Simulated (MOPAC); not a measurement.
# Frequency calculation, with input and output: C₂H₄

- system: C₂H₄, multiplicity 3, SMILES [CH2][CH2]
- method: PM7, unrestricted, dispersion built in (MOPAC 23.2.5)

The geometry was optimised with PM7.

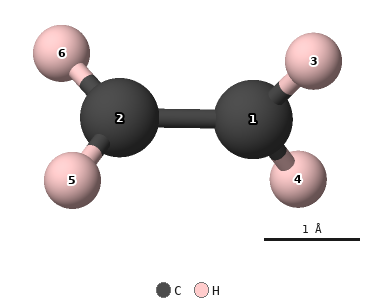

**Figure 1.** The structure as given in the input (ball-and-stick view, seen at a tilt; atoms are numbered from 1 in the order of the input).

## Input file (mol.mop)
```
PM7 UHF TRIPLET FORCE THERMO(298,398,100) AUX(PRECISION=6) T=10M THREADS=1
C2H4 charge 0
[CH2][CH2]
C     -0.164290 1    -0.685060 1    -0.101018 1
C      0.170115 1     0.673833 1     0.090675 1
H     -1.177456 1    -0.995259 1    -0.249715 1
H      0.584274 1    -1.449586 1    -0.104169 1
H      0.403128 1     1.313390 1    -0.734919 1
H      0.201231 1     1.109085 1     1.067660 1
```

Run on 1 thread of Arm Neoverse N1, 98 GiB of memory available, shared host.

Launch command:
```bash
mopac mol.mop
```

## The program's output
```
MOPAC v23.2.5
PM7 CALCULATION RESULTS

 *  PM7        - The PM7 Hamiltonian to be used
 *  TRIPLET    - SPIN STATE DEFINED AS A TRIPLET
 *  UHF        - UNRESTRICTED HARTREE-FOCK CALCULATION
 *  FORCE      - FORCE CALCULATION SPECIFIED
 *  THREADS=1  - MULTI-THREADING NOT USED
 *  AUX        - OUTPUT AUXILIARY INFORMATION
 *  THERMO     - THERMODYNAMIC QUANTITIES TO BE CALCULATED
PM7 UHF TRIPLET FORCE THERMO(298,398,100) AUX(PRECISION=6) T=10M THREADS=1
 C2H4 charge 0
 [CH2][CH2]
   ATOM   CHEMICAL          X               Y               Z
  NUMBER   SYMBOL      (ANGSTROMS)     (ANGSTROMS)     (ANGSTROMS)

     1       C         -0.16429000  *  -0.68506000  *  -0.10101800  *
     2       C          0.17011500  *   0.67383300  *   0.09067500  *
     3       H         -1.17745600  *  -0.99525900  *  -0.24971500  *
     4       H          0.58427400  *  -1.44958600  *  -0.10416900  *
     5       H          0.40312800  *   1.31339000  *  -0.73491900  *
     6       H          0.20123100  *   1.10908500  *   1.06766000  *

          CARTESIAN COORDINATES

    NO.       ATOM           X           Y           Z

     1         C         -0.1643     -0.6851     -0.1010
     2         C          0.1701      0.6738      0.0907
     3         H         -1.1775     -0.9953     -0.2497
     4         H          0.5843     -1.4496     -0.1042
     5         H          0.4031      1.3134     -0.7349
     6         H          0.2012      1.1091      1.0677

           Empirical Formula: C2 H4  =     6 atoms

      MOLECULAR POINT GROUP   :   D2d

 TRIPLET STATE CALCULATION

          UHF CALCULATION, NO. OF ALPHA ELECTRONS =    7
                           NO. OF BETA  ELECTRONS =    5

          HEAT OF FORMATION =      49.733868 KCALS/MOLE

          CARTESIAN COORDINATE DERIVATIVES

   NUMBER  ATOM         X            Y            Z

     1       C     -0.027369     0.001543    -0.000204
     2       C      0.021864    -0.009683     0.010476
     3       H      0.011136    -0.015005    -0.002256
     4       H     -0.010800     0.008026    -0.006793
     5       H     -0.006975     0.005290    -0.014001
     6       H      0.012143     0.009829     0.012778

 DIPOLE           X         Y         Z       TOTAL
 POINT-CHG.     0.000     0.000    -0.000     0.000
 HYBRID        -0.000     0.000    -0.000     0.000
 SUM           -0.000     0.001    -0.000     0.001

          GRADIENT NORM =   0.05191

          MOLECULAR WEIGHT =   28.05

          ROTATIONAL CONSTANTS IN CM(-1)

          A =    5.02034781   B =    0.83826097   C =    0.83823713

           PRINCIPAL MOMENTS OF INERTIA IN UNITS OF 10**(-40)*GRAM-CM**2

          A =        5.5759   B =       33.3938   C =       33.3948

          ORIENTATION OF MOLECULE IN FORCE CALCULATION

    NO.       ATOM         X         Y         Z

     1          C      -0.7062   -0.0000    0.0000
     2          C       0.7063   -0.0000    0.0000
     3          H      -1.2647    0.9126    0.0000
     4          H      -1.2650   -0.9125   -0.0002
     5          H       1.2647    0.0001   -0.9127
     6          H       1.2649    0.0002    0.9126

    FIRST DERIVATIVES WILL BE USED IN THE CALCULATION OF SECOND DERIVATIVES

          ESTIMATED TIME TO COMPLETE CALCULATION =        0.00 SECONDS

    FOR POINT-GROUP D2d  THERE ARE   8 UNIQUE SYMMETRY FUNCTIONS.

 STEP:   1 TIME =     0.00 SECS, INTEGRAL =      0.00 TIME LEFT:    600.00
 STEP:   2 TIME =     0.01 SECS, INTEGRAL =      0.01 TIME LEFT:    599.99
 STEP:   3 TIME =     0.01 SECS, INTEGRAL =      0.02 TIME LEFT:    599.98
 STEP:   4                       INTEGRAL =      0.02 TIME LEFT:    599.98
 STEP:   5                       INTEGRAL =      0.02 TIME LEFT:    599.98
 STEP:   6                       INTEGRAL =      0.02 TIME LEFT:    599.98
 STEP:   7 TIME =     0.01 SECS, INTEGRAL =      0.02 TIME LEFT:    599.98
 STEP:   8 TIME =     0.00 SECS, INTEGRAL =      0.02 TIME LEFT:    599.98
 STEP:   9 TIME =     0.01 SECS, INTEGRAL =      0.03 TIME LEFT:    599.97
 STEP:  10                       INTEGRAL =      0.03 TIME LEFT:    599.97
 STEP:  11                       INTEGRAL =      0.03 TIME LEFT:    599.97
 STEP:  12                       INTEGRAL =      0.03 TIME LEFT:    599.97
 STEP:  13                       INTEGRAL =      0.03 TIME LEFT:    599.97
 STEP:  14                       INTEGRAL =      0.03 TIME LEFT:    599.97
 STEP:  15                       INTEGRAL =      0.03 TIME LEFT:    599.97
 STEP:  16                       INTEGRAL =      0.03 TIME LEFT:    599.97
 STEP:  17                       INTEGRAL =      0.03 TIME LEFT:    599.97
 STEP:  18                       INTEGRAL =      0.03 TIME LEFT:    599.97

(To convert to Hartree/Bohr^2, multiply by (10^(-21) x N x a0^2)/(4.184 x 627.51) =  0.0642)

           FORCE MATRIX IN MILLIDYNES/ANGSTROM

                  C  1       C  2       H  3       H  4       H  5       H  6
 ------------------------------------------------------------------------------
     C    1  11.299902
     C    2   5.981552  11.299902
     H    3   3.574904   0.680604   4.275029
     H    4   3.572003   0.679943   0.459137   4.275029
     H    5   0.679943   3.571973   0.057192   0.057192   4.275029
     H    6   0.679707   3.572003   0.057677   0.057677   0.459137   4.275029

          HEAT OF FORMATION =      49.733868 KCALS/MOLE

          ZERO POINT ENERGY      27.230 KCAL/MOL

           NORMAL COORDINATE ANALYSIS (Total motion = 1 Angstrom)

   Root No.       1         2         3         4         5         6         7         8

                 1 B1      1 E       1 E       2 E       2 E       1 A1      1 B2      2 A1

                 620.7     752.3     752.3     935.5     935.5    1290.3    1335.8    1427.2

           1   -0.0000    0.0000    0.0000   -0.0000    0.0000    0.0159   -0.0319   -0.2304
           2    0.0000   -0.0179   -0.0124    0.0331   -0.0541    0.0000   -0.0000   -0.0000
           3    0.0000    0.0227   -0.0328    0.0596    0.0364    0.0000    0.0000   -0.0000
           4    0.0000    0.0000    0.0000    0.0000   -0.0000   -0.0159   -0.0319    0.2304
           5   -0.0000   -0.0328   -0.0227   -0.0364    0.0596   -0.0000    0.0000    0.0000
           6   -0.0000    0.0124   -0.0179   -0.0541   -0.0331   -0.0000   -0.0000    0.0000
           7   -0.0000    0.1345    0.0930   -0.1255    0.2056    0.2109    0.1900    0.0297
           8    0.0000    0.0776    0.0537   -0.0603    0.0987    0.1187    0.1367    0.1315
           9    0.2500   -0.1550    0.2242   -0.1314   -0.0802    0.0000    0.0000    0.0000
          10    0.0000   -0.1345   -0.0930    0.1255   -0.2057    0.2110    0.1900    0.0297
          11   -0.0000    0.0776    0.0537   -0.0603    0.0987   -0.1187   -0.1367   -0.1315
          12   -0.2500   -0.1550    0.2242   -0.1314   -0.0802    0.0000    0.0000    0.0000
          13    0.0000   -0.0930    0.1345    0.2056    0.1255   -0.2109    0.1900   -0.0297
          14   -0.2500    0.2242    0.1550    0.0802   -0.1314   -0.0000    0.0000   -0.0000
          15    0.0000   -0.0537    0.0776    0.0987    0.0603   -0.1187    0.1367   -0.1315
          16   -0.0000    0.0930   -0.1345   -0.2057   -0.1255   -0.2110    0.1900   -0.0297
          17    0.2500    0.2242    0.1551    0.0802   -0.1314   -0.0000   -0.0000   -0.0000
          18   -0.0000   -0.0537    0.0776    0.0987    0.0603    0.1187   -0.1367    0.1315

   Root No.       9        10        11        12

                 3 E       3 E       3 A1      2 B2

                2721.2    2721.2    2768.4    2787.3

           1    0.0000    0.0000   -0.0171    0.0211
           2   -0.0011   -0.0589   -0.0000    0.0000
           3   -0.0038    0.0001   -0.0000   -0.0000
           4    0.0000    0.0000    0.0171    0.0211
           5   -0.0001   -0.0038    0.0000   -0.0000
           6   -0.0589    0.0011    0.0000    0.0000
           7   -0.0049   -0.2667    0.1242   -0.1256
           8    0.0069    0.3748   -0.2070    0.2039
           9   -0.0012   -0.0000   -0.0000   -0.0000
          10    0.0049    0.2666    0.1242   -0.1256
          11    0.0069    0.3748    0.2070   -0.2039
          12   -0.0011    0.0000    0.0000   -0.0000
          13   -0.2667    0.0049   -0.1242   -0.1256
          14   -0.0000   -0.0012   -0.0000    0.0000
          15    0.3748   -0.0069    0.2070    0.2039
          16    0.2666   -0.0049   -0.1242   -0.1256
          17    0.0001   -0.0011    0.0000   -0.0001
          18    0.3748   -0.0069   -0.2070   -0.2039

           MASS-WEIGHTED COORDINATE ANALYSIS (NORMAL COORDINATES)

   Root No.       1         2         3         4         5         6         7         8

                 1 B1      1 E       1 E       2 E       2 E       1 A1      1 B2      2 A1

                 620.7     752.3     752.3     935.5     935.5    1290.3    1335.8    1427.2

           1   -0.0000    0.0000    0.0000   -0.0000    0.0000    0.1121   -0.2232   -0.6876
           2    0.0000   -0.1249   -0.0865    0.2096   -0.3433    0.0000   -0.0000   -0.0000
           3    0.0000    0.1583   -0.2287    0.3781    0.2308    0.0000    0.0000   -0.0000
           4    0.0000    0.0000    0.0000    0.0000   -0.0000   -0.1121   -0.2232    0.6876
           5   -0.0000   -0.2287   -0.1583   -0.2308    0.3781   -0.0000    0.0000    0.0000
           6   -0.0000    0.0865   -0.1249   -0.3433   -0.2096   -0.0000   -0.0000    0.0000
           7   -0.0000    0.2720    0.1882   -0.2305    0.3778    0.4303    0.3852    0.0257
           8    0.0001    0.1570    0.1087   -0.1107    0.1814    0.2421    0.2770    0.1137
           9    0.5000   -0.3137    0.4533   -0.2414   -0.1474    0.0000    0.0000    0.0000
          10    0.0000   -0.2720   -0.1882    0.2306   -0.3778    0.4303    0.3852    0.0257
          11   -0.0001    0.1570    0.1087   -0.1107    0.1814   -0.2420   -0.2770   -0.1137
          12   -0.5000   -0.3137    0.4534   -0.2414   -0.1473    0.0000    0.0000    0.0000
          13    0.0000   -0.1882    0.2720    0.3778    0.2306   -0.4303    0.3852   -0.0257
          14   -0.5000    0.4533    0.3136    0.1473   -0.2414   -0.0000    0.0001   -0.0000
          15    0.0001   -0.1087    0.1570    0.1814    0.1107   -0.2420    0.2770   -0.1137
          16   -0.0000    0.1882   -0.2720   -0.3778   -0.2305   -0.4303    0.3852   -0.0257
          17    0.5000    0.4534    0.3137    0.1473   -0.2414   -0.0000   -0.0000   -0.0000
          18   -0.0001   -0.1087    0.1570    0.1813    0.1107    0.2420   -0.2770    0.1137

   Root No.       9        10        11        12

                 3 E       3 E       3 A1      2 B2

                2721.2    2721.2    2768.4    2787.3

           1    0.0000    0.0000   -0.1208    0.1485
           2   -0.0055   -0.2984   -0.0000    0.0000
           3   -0.0191    0.0004   -0.0000   -0.0000
           4    0.0000    0.0000    0.1208    0.1485
           5   -0.0004   -0.0191    0.0000   -0.0000
           6   -0.2984    0.0055    0.0000    0.0000
           7   -0.0072   -0.3911    0.2534   -0.2563
           8    0.0102    0.5497   -0.4225    0.4163
           9   -0.0017   -0.0001   -0.0000   -0.0000
          10    0.0072    0.3911    0.2534   -0.2563
          11    0.0102    0.5497    0.4225   -0.4162
          12   -0.0016    0.0000    0.0000   -0.0000
          13   -0.3911    0.0072   -0.2534   -0.2563
          14   -0.0000   -0.0017   -0.0000    0.0001
          15    0.5497   -0.0102    0.4225    0.4163
          16    0.3911   -0.0072   -0.2534   -0.2563
          17    0.0001   -0.0017    0.0000   -0.0001
          18    0.5497   -0.0102   -0.4225   -0.4162

          DESCRIPTION OF VIBRATIONS

 VIBRATION          1    1B1         ATOM PAIR     ENERGY CONTRIBUTION    RADIAL
 FREQUENCY           620.66         C 1 -- H 4         +25.0% ( 47.1%)      0.0%
 TRANSITION DIPOLE   0.0000         C 1 -- H 3         +25.0% ( 47.1%)      0.0%
 TRAVEL (Ang.)       0.6566         C 2 -- H 6         +25.0% ( 47.1%)      0.0%
 REDUCED MASS        0.2520         C 2 -- H 5         +25.0% ( 47.1%)      0.0%
 EFFECTIVE MASS      1.0079
 FORCE CONSTANT      0.0572

 VIBRATION          3    1E          ATOM PAIR     ENERGY CONTRIBUTION    RADIAL
 FREQUENCY           752.27         C 2 -- H 6         +24.4% ( 57.8%)      2.6%
 TRANSITION DIPOLE   0.9062         C 2 -- H 5         +24.4% ( 57.8%)      2.6%
 TRAVEL (Ang.)       0.5764         C 1 -- H 4         +23.8% ( 57.1%)      0.9%
 REDUCED MASS        0.2698         C 1 -- H 3         +23.8% ( 57.1%)      0.9%
 EFFECTIVE MASS      1.8038
 FORCE CONSTANT      0.0900

 VIBRATION          5    2E          ATOM PAIR     ENERGY CONTRIBUTION    RADIAL
 FREQUENCY           935.46         C 1 -- H 3         +26.2% ( 61.5%)     11.2%
 TRANSITION DIPOLE   0.2379         C 1 -- H 4         +26.2% ( 61.5%)     11.2%
 TRAVEL (Ang.)       0.2861         C 1 -- C 2         +16.4% ( 48.6%)      0.0%
 REDUCED MASS        0.8806         C 2 -- H 5         +15.7% ( 47.6%)      4.3%
 EFFECTIVE MASS      4.2084         C 2 -- H 6         +15.7% ( 47.6%)      4.3%
 FORCE CONSTANT      0.4540

 VIBRATION          6    1A1         ATOM PAIR     ENERGY CONTRIBUTION    RADIAL
 FREQUENCY          1290.32         C 1 -- H 3         +23.8% ( 40.3%)      1.0%
 TRANSITION DIPOLE   0.0000         C 2 -- H 5         +23.8% ( 40.3%)      1.0%
 TRAVEL (Ang.)       0.4635         C 2 -- H 6         +23.8% ( 40.3%)      1.0%
 REDUCED MASS        0.2433         C 1 -- H 4         +23.8% ( 40.3%)      1.0%
 EFFECTIVE MASS      1.3329
 FORCE CONSTANT      0.2386

 VIBRATION          7    1B2         ATOM PAIR     ENERGY CONTRIBUTION    RADIAL
 FREQUENCY          1335.79         C 1 -- H 4         +24.1% ( 44.4%)      1.5%
 TRANSITION DIPOLE   0.7076         C 2 -- H 6         +24.1% ( 44.4%)      1.5%
 TRAVEL (Ang.)       0.4374         C 2 -- H 5         +24.1% ( 44.4%)      1.5%
 REDUCED MASS        0.2639         C 1 -- H 3         +24.1% ( 44.4%)      1.5%
 EFFECTIVE MASS      1.6760
 FORCE CONSTANT      0.2774

 VIBRATION          8    2A1         ATOM PAIR     ENERGY CONTRIBUTION    RADIAL
 FREQUENCY          1427.17         C 1 -- C 2         +45.7% (100.9%)    100.0%
 TRANSITION DIPOLE   0.0000         C 1 -- H 4         +13.6% ( 55.0%)     14.6%
 TRAVEL (Ang.)       0.0938         C 2 -- H 6         +13.6% ( 55.0%)     14.5%
 REDUCED MASS        5.3715         C 2 -- H 5         +13.6% ( 55.0%)     14.5%
 EFFECTIVE MASS     11.8488         C 1 -- H 3         +13.6% ( 55.0%)     14.5%
 FORCE CONSTANT      6.4461

 VIBRATION         10    3E          ATOM PAIR     ENERGY CONTRIBUTION    RADIAL
 FREQUENCY          2721.20         C 1 -- H 3         +49.5% ( 72.5%)     98.6%
 TRANSITION DIPOLE   0.7349         C 1 -- H 4         +49.5% ( 72.5%)     98.6%
 TRAVEL (Ang.)       0.2198         C 1 -- C 2          +0.9% (  9.8%)      0.0%
 REDUCED MASS        0.5128
 EFFECTIVE MASS      1.5089
 FORCE CONSTANT      2.2373

 VIBRATION         11    3A1         ATOM PAIR     ENERGY CONTRIBUTION    RADIAL
 FREQUENCY          2768.43         C 1 -- H 3         +24.8% ( 49.1%)     96.9%
 TRANSITION DIPOLE   0.0000         C 1 -- H 4         +24.8% ( 49.1%)     97.0%
 TRAVEL (Ang.)       0.3169         C 2 -- H 5         +24.8% ( 49.1%)     96.9%
 REDUCED MASS        0.2426         C 2 -- H 6         +24.8% ( 49.1%)     97.0%
 EFFECTIVE MASS      1.2026
 FORCE CONSTANT      1.0955

 VIBRATION         12    2B2         ATOM PAIR     ENERGY CONTRIBUTION    RADIAL
 FREQUENCY          2787.30         C 2 -- H 5         +24.9% ( 48.8%)     95.1%
 TRANSITION DIPOLE   0.7162         C 1 -- H 3         +24.9% ( 48.8%)     95.1%
 TRAVEL (Ang.)       0.3162         C 2 -- H 6         +24.9% ( 48.8%)     95.1%
 REDUCED MASS        0.2419         C 1 -- H 4         +24.9% ( 48.8%)     95.1%
 EFFECTIVE MASS      1.2439
 FORCE CONSTANT      1.1074

      SYMMETRY NUMBER FOR POINT-GROUP D2d =  4

          SYSTEM IS A GROUND STATE

 [CH2][CH2]
 C2H4 charge 0

          MOLECULE IS NOT LINEAR

          THERE ARE 12 GENUINE VIBRATIONS IN THIS SYSTEM
          THIS THERMODYNAMICS CALCULATION IS LIMITED TO
          MOLECULES WHICH HAVE NO INTERNAL ROTATIONS

                    CALCULATED THERMODYNAMIC PROPERTIES
                                          *
   TEMP. (K)   PARTITION FUNCTION   H.O.F.    ENTHALPY  HEAT CAPACITY ENTROPY
                                   KCAL/MOL   CAL/MOLE    CAL/K/MOL  CAL/K/MOL

 298.00  VIB.     0.1140D+01                   286.8727     3.7393     1.2238
         ROT.     0.7032D+03                   888.2803     2.9808    16.0083
         INT.     0.8020D+03                  1175.1530     6.7201    17.2322
         TRA.     0.1437D+27                  1480.4672     4.9680    35.9270
         TOT.                       49.734    2655.6202    11.6881    53.1592

 298.00  VIB.     0.1140D+01                   286.8727     3.7393     1.2238
         ROT.     0.7032D+03                   888.2803     2.9808    16.0083
         INT.     0.8020D+03                  1175.1530     6.7201    17.2322
         TRA.     0.1437D+27                  1480.4672     4.9680    35.9270
         TOT.                       49.734    2655.6202    11.6881    53.1592

 398.00  VIB.     0.1406D+01                   793.2741     6.3408     2.6710
         ROT.     0.1085D+04                  1186.3609     2.9808    16.8709
         INT.     0.1527D+04                  1979.6351     9.3216    19.5418
         TRA.     0.2217D+27                  1977.2682     4.9680    37.3645
         TOT.                       51.035    3956.9033    14.2896    56.9064

   *: NOTE: HEATS OF FORMATION ARE RELATIVE TO THE
            ELEMENTS IN THEIR STANDARD STATE AT 298K
              (=  Standard Enthalpy of Formation).

            Hvib:  Zero-point energy is not included.
                   frequencies of less than zero cm-1 are not included.
            Hrot = (3/2)RT
            Htra = (3/2)RT + pV = (5/2)RT

            Heat capacity is Cp, not Cv

           FORCE CONSTANT IN CARTESIAN COORDINATES (Millidynes/A)

    ATOM   CHEMICAL       X               Y               Z
   NUMBER   SYMBOL  FORCE CONSTANT  FORCE CONSTANT  FORCE CONSTANT

      1       C        9.596022        5.765179        1.545039
      2       C        9.596022        1.545039        5.765179
      3       H        1.748101        3.131273        0.203131
      4       H        1.747854        3.131520        0.203131
      5       H        1.748051        0.203131        3.131323
      6       H        1.747904        0.203131        3.131470

 *                    *
 * JOB ENDED NORMALLY *
 *                    *

 TOTAL JOB TIME:             0.04 SECONDS

 == MOPAC DONE ==
```

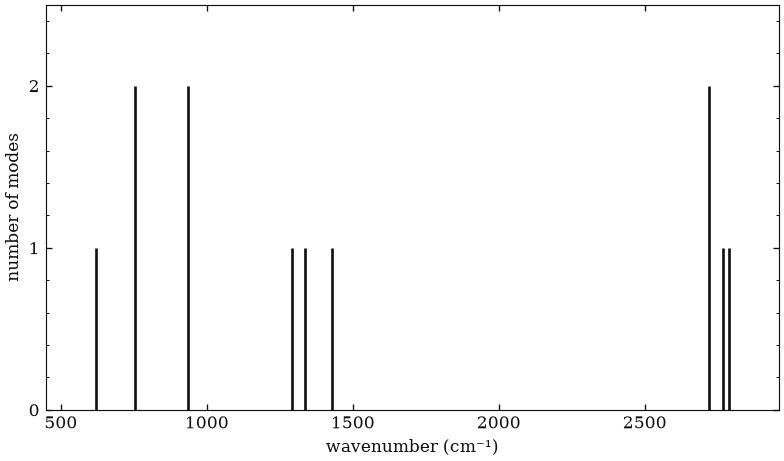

**Figure 2.** Harmonic vibrational wavenumbers from the force constants; neighbouring modes closer than 10 cm⁻¹ are counted in one stick. 12 modes from 621 to 2787 cm⁻¹, none imaginary.

## Summary

```csv
quantity,value
outcome,converged
heat of formation,49.73 kcal/mol
basis functions,12
zero-point energy,0.043393 hartree
"wavenumbers, lowest and highest",621 and 2787 cm⁻¹
peak memory,0.079 GiB
```

MOPAC's energies along a path are heats of formation.
